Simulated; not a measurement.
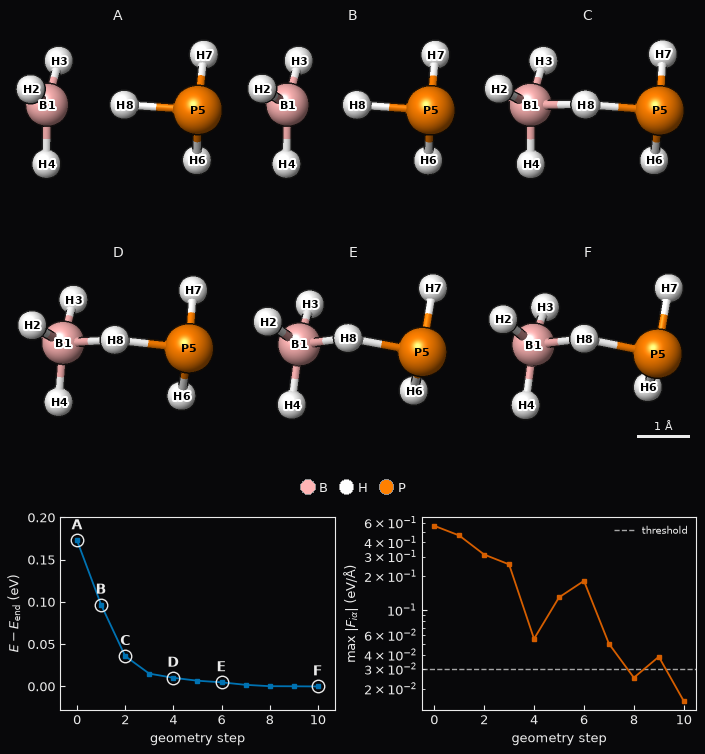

Frames of a relaxation of BPH₆, marked on the history of the run. The picture is a ball-and-stick view, seen at a tilt.

The run was meant to prepare an end point of a later path (reaction) calculation, from a guessed geometry; whether the relaxed structure still is that end point isn't judged here.

Method: RKS LDA/6-31G*. Settings: no spin polarisation; force threshold 0.03 eV/Å; at most 50 steps.

> What happens along the run?

H6 moves most after the best rigid fit: 0.55 Å. By element the largest moves are H 0.55 Å, B 0.33 Å, P 0.28 Å. Among the contacts that change: B1–P5 3.093 → 2.542 Å, B1–H8 1.799 → 1.463 Å, P5–H8 1.444 → 1.508 Å, B1–H2 1.198 → 1.220 Å. New bonds form, among them: B1–H8 (1.80 → 1.46 Å). Bond angles that change, for instance: H6–P5–H8 93.6° → 99.5°, H2–B1–H3 119.6° → 116.3°. Over 10 geometry steps the energy falls by 0.173 eV. Largest force component: 0.56 eV/Å at the start, 0.016 eV/Å at the end. From step 0 to 1: B1 moves most (0.11 Å), energy −0.076 eV. From step 1 to 2: H3 moves most (0.20 Å), energy −0.061 eV. From step 2 to 4: H8 moves most (0.08 Å), energy −0.026 eV. From step 4 to 6: H6 moves most (0.19 Å), energy −0.005 eV. From step 6 to 10: H6 moves most (0.09 Å), energy −0.005 eV.

Time and hardware: the LDA/6-31G* relaxation behind this (8 atoms in its input) took 8 s on one thread of Intel Xeon 6975P-C (Granite Rapids), with a peak memory of 0.12 GiB. Command: `dft run input.yaml --threads 1 --pin off --max-ram 2048MiB --backend cpu --events-out ev --progress --plain --runs-dir out`. The host was shared, and the program was a development build.
